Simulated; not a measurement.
**GaSb monolayer under biaxial strain in the plane of the sheet**

Wanted: the shifts of the zone-centre modes of GaSb monolayer with strain.

Program: an electronic-structure code. Level of theory: DFT LDA, scalar-relativistic, plane waves, PAW; PAW set soft_1. Results are calculated unless marked as measured.

## 1. Set-up

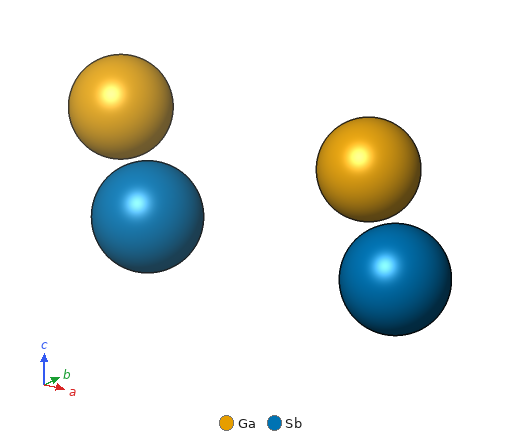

The cell as given, slightly off an axis (gallium orange, antimony blue). 2×1×1 cells are drawn.

The cell holds 2 atoms: 1 Ga and 1 Sb. Its edges and angles: a = 4.400 Å, b = 4.400 Å, c = 25.200 Å, α = 90.0°, β = 90.0°, γ = 120.0°. Vacuum lies along c. The height across the vacuum is the one that the program set for its solve, not the one typed.

## 2. Bringing the structure to rest

Harmonic phonons are second derivatives at a point where the forces vanish, and they are wanted at zero stress, so atoms and cell are relaxed first. The program lengthens the typed cell of 20.0 Å along the normal to 25.2 Å, as its cut-off of the electrostatics needs, and moves no atom.

Contents of input.yaml:

```yaml
crystal:
  lattice:
    - [4.4, 0.0, 0.0]
    - [-2.2, 3.81051, 0.0]
    - [0.0, 0.0, 20.0]
  atoms:
    - { symbol: Ga, position: [0.333333, 0.666667, 0.5175] }
    - { symbol: Sb, position: [0.666667, 0.333333, 0.4825] }
  periodic: [true, true, false]
kpoints:
  mp_grid: { grid: [9, 9, 1] }
hamiltonian:
  xc: lda
  pseudopotentials: { kind: paw, paw: { folder: soft_1 }, xc_functional: pbe }
scf:
  occupations: { method: gaussian, width: 0.02 }
output:
  forces: true
  stress: true
  eigenvalues: true
relax:
  adjacent_minimum: "off"
  f_tol: 0.005
  max_steps: 80
  cell: { stress_2d_tol: 0.02 }
```

On the command line:

```bash
$ dft run input.yaml --threads 4 --pin off --max-ram 16384MiB --backend cpu --events-out ev --progress --plain --runs-dir out
```

Numbers of over 12 decimals in the logs are rounded to 6 here.

The program printed:

```text
Warning: crystal.periodic: the lattice vector that does not repeat stood 0.000° off the slab's normal, 20.000 Å along it as the deck builds it. The run solves the slab on a vector along the normal, 25.200 Å long, with every atom where it was (on the deck's vector they left 19.30 Å outside them, and the widest stretch free of ions among them is 0.70 Å). A fractional position that the run reports is one of the run's ce [...]
Warning: the atoms were moved onto the symmetric positions of the space group found under crystal.symmetry.tolerance 1.0e-5 (fractional; no operation is sought that the atoms, as they stand in a round, miss by more than twice it, and no atom is moved by as much as it), and the run uses the moved positions. Before a round's move an operation carried an atom to 4.40e-6 Å from where it should land, the largest such dist [...]
crystal.periodic: the lattice vector that does not repeat stood 0.000° off the slab's normal, 20.000 Å along it as the deck builds it. The run solves the slab on a vector along the normal, 25.200 Å long, with every atom where it was (on the deck's vector they left 19.30 Å outside them, and the widest stretch free of ions among them is 0.70 Å). A fractional position that the run reports is one of the run's cell, which [...]
Engine: dft, aarch64-unknown-linux-gnu
Pseudopotentials: kind: paw
Pseudopotential: Ga, paw, valence charge 13, recommended cutoff 420 eV (normal), soft_1/Ga.paw
Pseudopotential: Sb, paw, valence charge 15, recommended cutoff 420 eV (normal), soft_1/Sb.paw
Functional definition: SPW92
  exchange = slater_x
  correlation = pw_c
Crystal: 2 atoms, lattice volume = 422.509 Å³
Basis set: ecut = 420 eV, 8347 PW (Γ)
Bands: 18, of which v1, the nominal top of the filled ones, is band 14 counted from 1 (13 counted from 0)
Symmetry: 6 space group operations
Space group: P3m1 (ITA 156), of the structure as read, at distance tolerance 7.5e-5 Å
k-points: 12 of 81 (time reversal used)
Non-local potential: Ga, projectors of the file, l = 0: 2, l = 1: 2, l = 2: 3, l = 3: 1
Non-local potential: Sb, projectors of the file, l = 0: 2, l = 1: 2, l = 2: 2, l = 3: 1
PAW form: soft (Blöchl's): semilocal exchange-correlation on the pseudo side does not see the compensation charge
PAW frozen core: Ga, regenerated for the run's functional, and the local potential with it (the file was generated under x = pbe(κ = 0.804, μ = 0.219515), c = pbe(β = 0.066725))
PAW frozen core: Sb, regenerated for the run's functional, and the local potential with it (the file was generated under x = pbe(κ = 0.804, μ = 0.219515), c = pbe(β = 0.066725))
PAW one-centre angular grid: Ga, 590 points (default); XC on 64 Gauss nodes
PAW one-centre angular grid: Sb, 590 points (default); XC on 64 Gauss nodes
Initial density: superposition of atomic densities (neutral atoms: chi_scale 0, normalization atom)
Initial wavefunctions: pseudopotential atomic-orbital guess
Functional: x = slater, c = lda
iter 1 solved again at ethr=2.13e-3 eV; its pass at ethr=3.10e-3 eV (dr2=5.95e-1 eV) is discarded
SCF iter   1: F=—  HF=-10042.196468 eV  |F-HF|=—  |Δ(HF+E_count)|=         —  Δρ=9.69e-3  dr2=5.94e-1  ethr=2.13e-3  ⟨swp⟩=1.5  Hψ=1843  notcnv=0
preconditioner: auto → Resta (q_TF=auto, 1.736 Å⁻¹)  ε∞=1.3  [insulator: Δε(μ)=0.608 eV  Ē_g=13.612 eV  σ=0.020 eV  W_gap=1.00  n_scr=42 (ndim 8)  ℏωp=7.7 eV  f_vac=0.784  D(μ)=0.00/eV (n_scr^D=0)  ε∞_Penn≈1.3  vacuum switching on, ρ_ref=1.3e-2 e/Å³]
SCF iter   2: F=—  HF=-10042.060437 eV  |F-HF|=—  |Δ(HF+E_count)|=   1.36e-1  Δρ=4.95e-3  dr2=2.15e-1  ethr=2.12e-3  ⟨swp⟩=5.7  Hψ=498  notcnv=0  defer=1
SCF iter   3: F=—  HF=-10042.048531 eV  |F-HF|=—  |Δ(HF+E_count)|=   1.19e-2  Δρ=3.01e-3  dr2=1.78e-1  ethr=7.68e-4  ⟨swp⟩=5.3  Hψ=627  notcnv=0
SCF iter   4: F=—  HF=-10042.016684 eV  |F-HF|=—  |Δ(HF+E_count)|=   3.18e-2  Δρ=6.97e-4  dr2=1.33e-3  ethr=6.36e-4  ⟨swp⟩=3.9  Hψ=407  notcnv=0
SCF iter   5: F=—  HF=-10042.016462 eV  |F-HF|=—  |Δ(HF+E_count)|=   2.23e-4  Δρ=3.87e-4  dr2=2.63e-4  ethr=4.74e-6  ⟨swp⟩=4.2  Hψ=624  notcnv=0
SCF iter   6: F=—  HF=-10042.016433 eV  |F-HF|=—  |Δ(HF+E_count)|=   2.83e-5  Δρ=5.69e-5  dr2=8.29e-6  ethr=9.38e-7  ⟨swp⟩=2.2  Hψ=338  notcnv=0
SCF iter   7: F=—  HF=-10042.016461 eV  |F-HF|=—  |Δ(HF+E_count)|=   2.75e-5  Δρ=1.22e-5  dr2=6.00e-7  ethr=2.96e-8  ⟨swp⟩=3.0  Hψ=434  notcnv=0
SCF iter   8: F=-10042.016461 eV  HF=-10042.016461 eV  |F-HF|=9.91e-9  |Δ(HF+E_count)|=   1.51e-7  Δρ=3.14e-6  dr2=2.70e-8  ethr=3.57e-10  ⟨swp⟩=11.2  Hψ=1366  notcnv=0
SCF 1 converged in 8 iterations: F = -10042.016461 eV  dr2 = 2.70e-8
  greatest PAW one-centre occupation: 0.996 electrons in one spin orbital (limit 2), on the Sb atom at site 1 (counted from 0), in its partial waves of l = 2
relax step   1: F+E_penalty+E_count = -10042.01646086 eV  Δ(F+E_penalty+E_count) = +0.000e0 eV  max|allowed force component| = 2.850e-1 eV/Å  Δτ_max = 0.0000 Å  P = -1.779 N/m  Ω = 422.509 Å³  fix = [c, alpha, beta]  reactions: c +0.000 N/m  (8 SCF iters, dr2 threshold 1.00e-7 eV, accepted)
Crystal: 2 atoms, lattice volume = 407.250 Å³
Basis set: ecut = 420 eV, 7963 PW (Γ)
Initial density: handed on by an earlier stage of this run
Initial wavefunctions: those handed on with the density
iter 1 solved again at ethr=1.97e-5 eV; its pass at ethr=3.10e-3 eV (dr2=5.51e-3 eV) is discarded
SCF iter   1: F=—  HF=-10042.073090 eV  |F-HF|=—  |Δ(HF+E_count)|=         —  Δρ=1.59e-3  dr2=5.28e-3  ethr=1.97e-5  ⟨swp⟩=4.0  Hψ=1863  notcnv=0
preconditioner: auto → Resta (q_TF=auto, 1.746 Å⁻¹)  ε∞=1.3  [insulator: Δε(μ)=0.618 eV  Ē_g=13.978 eV  σ=0.020 eV  W_gap=1.00  n_scr=32 (ndim 8)  ℏωp=7.8 eV  f_vac=0.800  D(μ)=0.00/eV (n_scr^D=0)  ε∞_Penn≈1.3  vacuum switching on, ρ_ref=1.4e-2 e/Å³]
SCF iter   2: F=—  HF=-10042.072220 eV  |F-HF|=—  |Δ(HF+E_count)|=   8.69e-4  Δρ=7.42e-4  dr2=1.36e-3  ethr=1.89e-5  ⟨swp⟩=3.8  Hψ=378  notcnv=0  defer=1
SCF iter   3: F=—  HF=-10042.072342 eV  |F-HF|=—  |Δ(HF+E_count)|=   1.21e-4  Δρ=3.05e-4  dr2=1.44e-3  ethr=4.87e-6  ⟨swp⟩=4.3  Hψ=532  notcnv=0
SCF iter   4: F=—  HF=-10042.072105 eV  |F-HF|=—  |Δ(HF+E_count)|=   2.36e-4  Δρ=7.18e-5  dr2=4.56e-5  ethr=4.87e-6  ⟨swp⟩=3.9  Hψ=403  notcnv=0
SCF iter   5: F=—  HF=-10042.072131 eV  |F-HF|=—  |Δ(HF+E_count)|=   2.58e-5  Δρ=3.21e-5  dr2=1.94e-6  ethr=1.63e-7  ⟨swp⟩=2.9  Hψ=399  notcnv=0
SCF iter   6: F=—  HF=-10042.072132 eV  |F-HF|=—  |Δ(HF+E_count)|=   6.29e-7  Δρ=7.25e-6  dr2=1.19e-7  ethr=7.14e-10  ⟨swp⟩=8.5  Hψ=1456  notcnv=0
SCF iter   7: F=-10042.072132 eV  HF=-10042.072132 eV  |F-HF|=3.20e-9  |Δ(HF+E_count)|=   2.24e-8  Δρ=2.66e-6  dr2=1.24e-8  ethr=4.26e-10  ⟨swp⟩=5.0  Hψ=835  notcnv=0
SCF 2 converged in 7 iterations: F = -10042.072132 eV  dr2 = 1.24e-8
relax step   2: F+E_penalty+E_count = -10042.07213165 eV  Δ(F+E_penalty+E_count) = -5.567e-2 eV  max|allowed force component| = 1.088e-1 eV/Å  Δτ_max = 0.0608 Å  P = -0.558 N/m  Ω = 407.250 Å³  energy of the carried Pulay correction = +2.266e-4 eV  fix = [c, alpha, beta]  reactions: c +0.000 N/m  (7 SCF iters, dr2 threshold 2.00e-7 eV, accepted)
Crystal: 2 atoms, lattice volume = 398.939 Å³
Basis set: ecut = 420 eV, 7759 PW (Γ)
iter 1 solved again at ethr=8.32e-6 eV; its pass at ethr=3.10e-3 eV (dr2=2.33e-3 eV) is discarded
SCF iter   1: F=—  HF=-10042.083181 eV  |F-HF|=—  |Δ(HF+E_count)|=         —  Δρ=6.85e-4  dr2=2.38e-3  ethr=8.32e-6  ⟨swp⟩=3.8  Hψ=1786  notcnv=0
preconditioner: auto → Resta (q_TF=auto, 1.752 Å⁻¹)  ε∞=1.3  [insulator: Δε(μ)=0.893 eV  Ē_g=14.051 eV  σ=0.020 eV  W_gap=1.00  n_scr=32 (ndim 8)  ℏωp=7.9 eV  f_vac=0.798  D(μ)=0.00/eV (n_scr^D=0)  ε∞_Penn≈1.3  vacuum switching on, ρ_ref=1.4e-2 e/Å³]
SCF iter   2: F=—  HF=-10042.082275 eV  |F-HF|=—  |Δ(HF+E_count)|=   9.06e-4  Δρ=3.08e-4  dr2=3.05e-4  ethr=8.32e-6  ⟨swp⟩=2.1  Hψ=310  notcnv=0
SCF iter   3: F=—  HF=-10042.082188 eV  |F-HF|=—  |Δ(HF+E_count)|=   8.72e-5  Δρ=8.29e-5  dr2=9.67e-5  ethr=1.09e-6  ⟨swp⟩=3.2  Hψ=423  notcnv=0
SCF iter   4: F=—  HF=-10042.082203 eV  |F-HF|=—  |Δ(HF+E_count)|=   1.51e-5  Δρ=3.96e-5  dr2=1.55e-5  ethr=3.45e-7  ⟨swp⟩=3.0  Hψ=347  notcnv=0
SCF iter   5: F=—  HF=-10042.082201 eV  |F-HF|=—  |Δ(HF+E_count)|=   1.90e-6  Δρ=1.23e-5  dr2=5.94e-7  ethr=5.52e-8  ⟨swp⟩=3.2  Hψ=375  notcnv=0
SCF iter   6: F=-10042.082201 eV  HF=-10042.082201 eV  |F-HF|=4.89e-9  |Δ(HF+E_count)|=   5.24e-8  Δρ=4.36e-6  dr2=7.25e-8  ethr=7.14e-10  ⟨swp⟩=10.6  Hψ=1322  notcnv=0
SCF 3 converged in 6 iterations: F = -10042.082201 eV  dr2 = 7.25e-8
relax step   3: F+E_penalty+E_count = -10042.08220136 eV  Δ(F+E_penalty+E_count) = -1.007e-2 eV  max|allowed force component| = 5.985e-2 eV/Å  Δτ_max = 0.0232 Å  P = -0.021 N/m  Ω = 398.939 Å³  energy of the carried Pulay correction = +3.536e-4 eV  fix = [c, alpha, beta]  reactions: c -0.000 N/m  (6 SCF iters, dr2 threshold 2.00e-7 eV, accepted)
[...]
relax step   4: F+E_penalty+E_count = -10042.08308632 eV  Δ(F+E_penalty+E_count) = -8.850e-4 eV  max|allowed force component| = 5.408e-3 eV/Å  Δτ_max = 0.0149 Å  P = -0.005 N/m  Ω = 397.639 Å³  energy of the carried Pulay correction = +3.736e-4 eV  fix = [c, alpha, beta]  reactions: c -0.000 N/m  (5 SCF iters, dr2 threshold 2.00e-7 eV, accepted)
[...]
relax step   5: F+E_penalty+E_count = -10042.08308920 eV  Δ(F+E_penalty+E_count) = -2.883e-6 eV  max|allowed force component| = 2.594e-3 eV/Å  Δτ_max = 0.0016 Å  P = -0.000 N/m  Ω = 397.708 Å³  energy of the carried Pulay correction = +3.726e-4 eV  fix = [c, alpha, beta]  reactions: c -0.000 N/m  (6 SCF iters, dr2 threshold 1.83e-9 eV, accepted)
Initial wavefunctions: pseudopotential atomic-orbital guess (no wavefunctions were taken with the density)
iter 1 solved again at ethr=5.86e-7 eV; its pass at ethr=3.10e-3 eV (dr2=1.64e-4 eV) is discarded
SCF iter   1: F=—  HF=-10042.082786 eV  |F-HF|=—  |Δ(HF+E_count)|=         —  Δρ=2.21e-5  dr2=6.87e-7  ethr=5.86e-7  ⟨swp⟩=5.3  Hψ=2420  notcnv=0
preconditioner: auto → Resta (q_TF=auto, 1.753 Å⁻¹)  ε∞=1.3  [insulator: Δε(μ)=1.016 eV  Ē_g=13.998 eV  σ=0.020 eV  W_gap=1.00  n_scr=32 (ndim 8)  ℏωp=7.9 eV  f_vac=0.798  D(μ)=0.00/eV (n_scr^D=0)  ε∞_Penn≈1.3  vacuum switching on, ρ_ref=1.4e-2 e/Å³]
SCF iter   2: F=—  HF=-10042.082737 eV  |F-HF|=—  |Δ(HF+E_count)|=   4.89e-5  Δρ=1.48e-5  dr2=3.99e-7  ethr=2.45e-9  ⟨swp⟩=3.6  Hψ=521  notcnv=0
SCF iter   3: F=—  HF=-10042.082737 eV  |F-HF|=—  |Δ(HF+E_count)|=   2.33e-8  Δρ=3.99e-6  dr2=3.02e-7  ethr=1.42e-9  ⟨swp⟩=3.0  Hψ=461  notcnv=0
SCF iter   4: F=—  HF=-10042.082737 eV  |F-HF|=—  |Δ(HF+E_count)|=   6.10e-8  Δρ=1.57e-6  dr2=6.53e-8  ethr=1.08e-9  ⟨swp⟩=3.2  Hψ=386  notcnv=0
SCF iter   5: F=—  HF=-10042.082737 eV  |F-HF|=—  |Δ(HF+E_count)|=   1.31e-8  Δρ=4.28e-7  dr2=3.48e-10  ethr=2.33e-10  ⟨swp⟩=3.2  Hψ=333  notcnv=0
SCF iter   6: F=—  HF=-10042.082737 eV  |F-HF|=—  |Δ(HF+E_count)|=  1.64e-10  Δρ=1.47e-7  dr2=3.98e-11  ethr=1.24e-12  ⟨swp⟩=3.2  Hψ=431  notcnv=0
SCF iter   7: F=-10042.082737 eV  HF=-10042.082737 eV  |F-HF|=1.46e-11  |Δ(HF+E_count)|=  2.18e-11  Δρ=3.70e-8  dr2=2.30e-12  ethr=1.00e-12  ⟨swp⟩=9.5  Hψ=1500  notcnv=0
SCF 6 converged in 7 iterations: F = -10042.082737 eV  dr2 = 2.30e-12
relax step   6: F+E_penalty+E_count = -10042.08273675 eV  Δ(F+E_penalty+E_count) = +3.525e-4 eV  max|allowed force component| = 2.568e-3 eV/Å  Δτ_max = 0.0000 Å  P = -0.001 N/m  Ω = 397.708 Å³  fix = [c, alpha, beta]  reactions: c -0.000 N/m  stress off target by 1.30e-3 N/m on what of the cell is left free  SCF on the basis re-selected at this cell (its energy is not comparable with the rows above)  (7 SCF iters)
basis re-selected at this cell: Δ(F+E_penalty+E_count) = +3.525e-4 eV, ΔP = -0.001 N/m vs the last step (what re-selecting the basis moved, of the pressure what is left beyond the Pulay correction that the steps carried, after the strain that the cell walked since its last selection, with what the two solves' SCF thresholds leave and, on support functions, any second-order correction that the steps lacked; it is no m [...]
SCF converged after 7 iterations
Free energy (F): -10042.082737 eV
Harris-Foulkes:  -10042.082737 eV  (|F-HF|=1.46e-11)
Internal energy: -10042.082737 eV  (E = F + TS)
E sigma→0 (E₀):  -10042.082737 eV
Fermi energy:    -4.655932 eV
--- Per-component energies (eV) ---
  E_band       = -603.350737
  E_kinetic    = 276.106212
  E_local      = -28381.323422  (includes V_loc(G=0)·N_el)
  E_nonlocal   = 301.200434
  E_hartree    = 14056.384428
  E_xc         = -160.488480
  E_vxc        = -146.147747  (∫ρ·V_xc dr)
  E_paw        = -6308.698762  (= ΣΔE_a)
  E_vpaw       = -765.954962  (= ΣTr[D̂ρ^β])
  E_aug_tail   = -0.000082  (compensation charges beyond the density's cutoff)
  E_ewald      = 10172.449643
  E_core_change = 2.287292  (= ΣΔE_core)
  E_smearing   = -0.000000  (= −TS)
  E_closure    = -0.000000  (closes the sum)
  Σ components = -10042.082737   (vs F -10042.082737, Δ=0.00e0)
--- Forces (eV/Å), atoms counted from 1 ---
  atom   1  Ga    -0.00000000     0.00000000     0.00252642
  atom   2  Sb     0.00000000     0.00000000    -0.00260874
  max |Σ_I F_I| component: 8.23e-5 eV/Å
--- 2D stress c σ (N/m, compression-positive) ---
       -0.001304      -0.000000      -0.000000
       -0.000000      -0.001304      -0.000000
       -0.000000      -0.000000      -0.000000
  P = ½ c Tr σ = -0.0013 N/m
--- Band table (eV; the first three rows and the last of 12) ---
  k-point 0: bands = [... 10 lower, -15.4295, -7.6988, -5.1640, -5.1640, -4.1481, -2.1134, -0.8444, -0.8444]
  k-point 1: bands = [... 10 lower, -15.3127, -7.7939, -6.2654, -5.4093, -3.1082, -2.0415 (-2.0415°), -0.9429, -0.3849]
  k-point 2: bands = [... 10 lower, -14.9723, -8.6977, -6.6810, -5.9020, -2.8811, -2.0286, -0.3621, 0.2606]
  k-point 11: bands = [... 10 lower, -13.5192, -11.2677, -8.2097, -5.1724, -3.8655, -0.4203, 0.9778, 1.4927]
  ° read free of the cell's end (the report's vacuum.weakly_bound_levels)
--- Relaxed structure (5 steps of the walk, 5 accepted, 1 SCFs on fresh bases) ---
  F+E_penalty+E_count = -10042.08273675 eV   max|allowed force component| = 2.568e-3 eV/Å   (the final SCF, on the basis selected at the relaxed cell)
  cell:  # Å, volume = 397.7083 Å³
    - [4.268907, 0, 0]
    - [-2.134454, 3.696982, 0]
    - [0, 0, 25.2]
  atoms:
    - { symbol: Ga, position: [0.333333, 0.666667, 0.409750] }
    - { symbol: Sb, position: [0.666667, 0.333333, 0.383901] }
```

It took 19 s on 4 threads of Arm Neoverse V1, shared host; peak memory 0.63 GiB.

Step by step:

```
step  energy less that of the first step (eV)  largest force component (eV/Å)  volume (Å³)
   1                                   0.0000                          0.2850       422.51
   2                                  -0.0557                          0.1088       407.25
   3                                  -0.0657                          0.0598       398.94
   4                                  -0.0666                          0.0054       397.64
   5                                  -0.0666                          0.0026       397.71
  6*                                  -0.0663                          0.0026       397.71
```

Relaxation steps marked * repeat the geometry before them on a plane-wave basis chosen anew for their cell, so energy and pressure can jump there.

Forces are held to the 6 operations that the run works with; a distortion that breaks them can't arise in this run.

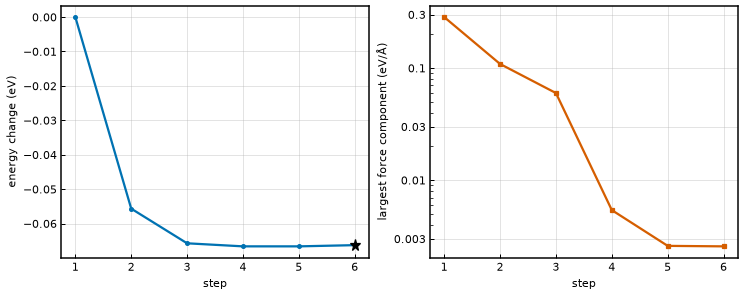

Energy and largest force along the relaxation. Stars mark steps on a basis chosen anew.

```
cell as run  before  after  change
      a (Å)   4.400  4.269  -3.0 %
      b (Å)   4.400  4.269  -3.0 %
```

The atoms that moved most (Å, along periodic axes as changes of fractional coordinates times the final cell, across vacuum about the mean position):

```
atom     dx     dy      dz  length
 Ga1  0.000  0.000  -0.024   0.024
 Sb2  0.000  0.000   0.024   0.024
```

Final coordinates:

```
Ga Sb
1.0
     4.26891    0.00000    0.00000
    -2.13445    3.69698    0.00000
     0.00000    0.00000   25.20000
Ga Sb
1 1
Direct
  0.33333 0.66667 0.40975
  0.66667 0.33333 0.38390
```

This step gave:

| Item | Value |
| --- | --- |
| gap on the k-mesh | 1.016 eV |
| area per atom | 7.891 Å² |

The relaxation ends with a largest force component of 0.0026 eV/Å.

## 3. Tight relaxation

Phonons need small forces and stress, so the relaxation is finished with tight tolerances on 9×9×1 k points.

Contents of input.yaml:

```yaml
crystal:
  lattice:
    - [4.2689073583, 0.0, 0.0]
    - [-2.1344536791, 3.6969822187, 0.0]
    - [0.0, 0.0, 25.2]
  atoms:
    - { symbol: Ga, position: [0.3333333333, 0.6666666667, 0.4097496447] }
    - { symbol: Sb, position: [0.6666666667, 0.3333333333, 0.383901149] }
  periodic: [true, true, false]
kpoints:
  mp_grid: { grid: [9, 9, 1] }
hamiltonian:
  xc: lda
  pseudopotentials: { kind: paw, paw: { folder: soft_1 }, xc_functional: pbe }
scf:
  occupations: { method: fixed }
output:
  forces: true
  stress: true
  eigenvalues: true
  write_density: true
  write_potential: true
  elf: true
  volumetric_format: npy
relax:
  adjacent_minimum: "off"
  f_tol: 0.001
  max_steps: 60
  cell: { stress_2d_tol: 0.002 }
```

The program printed:

```text
[...]
Crystal: 2 atoms, lattice volume = 397.708 Å³
Basis set: ecut = 420 eV, 7759 PW (Γ)
Bands: 18, of which v1, the nominal top of the filled ones, is band 14 counted from 1 (13 counted from 0)
Symmetry: 6 space group operations
[...]
k-points: 12 of 81 (time reversal used)
[...]
° read free of the cell's end (the report's vacuum.weakly_bound_levels)
--- Relaxed structure (2 steps of the walk, 2 accepted, 1 SCFs on fresh bases) ---
[...]
cell:  # Å, volume = 397.6519 Å³
    - [4.268605, -2.8865453014983354e-11, 0]
    - [-2.134302, 3.696720, 0]
    - [0, 0, 25.2]
  atoms:
    - { symbol: Ga, position: [0.333333, 0.666667, 0.409777] }
    - { symbol: Sb, position: [0.666667, 0.333333, 0.383873] }
[key lines of the parts left out:]
SCF converged after 10 iterations
Free energy (F): -10042.082739 eV
Fermi energy:    -5.160561 eV
P = ½ c Tr σ = -0.0011 N/m
```

Elapsed: 11 s, on 4 threads; peak memory 0.61 GiB.

Little changed from the start: no atom moved by 0.005 Å and no cell edge by 0.1 %.

Numbers from this step:

```yaml
gap_on_the_k_mesh: 1.017 eV
area_per_atom: 7.89 Å²
```

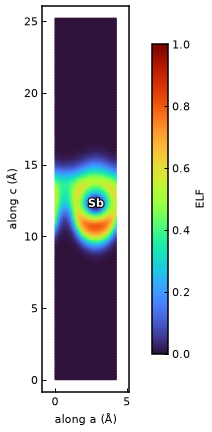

ELF in the ac plane at fractional y = 0.333, with atoms of Sb within 0.2 Å of it. It is the smooth field of the valence electrons, not physical close to the nuclei.

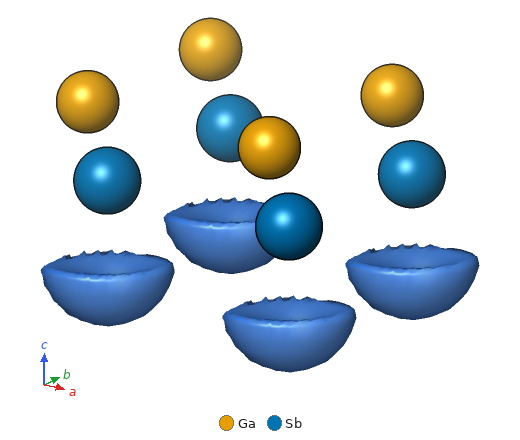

Surface of ELF = 0.72. 2×2×1 cells are drawn.

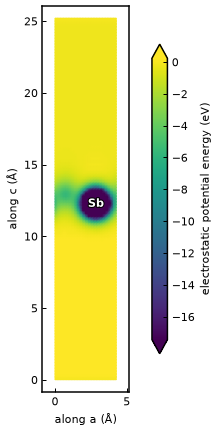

Electrostatic potential energy in the ac plane at fractional y = 0.333, with atoms of Sb within 0.2 Å of it. With pseudopotentials it is smooth inside the atoms' cores, unlike the true potential.

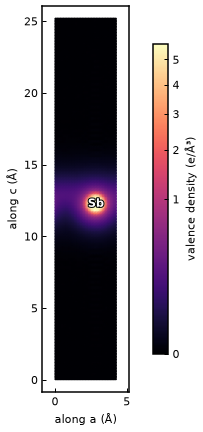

Valence density in the ac plane at fractional y = 0.333, with atoms of Sb within 0.2 Å of it. It is the smooth field of the valence electrons, not physical close to the nuclei. The colour scale is stretched toward low values.

The largest force component left is 0.69 meV/Å, within the tolerances set.

[end of part 1 of 2]

[Logs are printed without paths, hosts, clocks, repeated set-up lines and the standing remarks that a program may print on its own settings, such as how far it seeks lower states.]

[Hosts, paths, dates, database ids (printed as entryN), source tags and the programs' standing remarks are cut or masked in the printed files.]
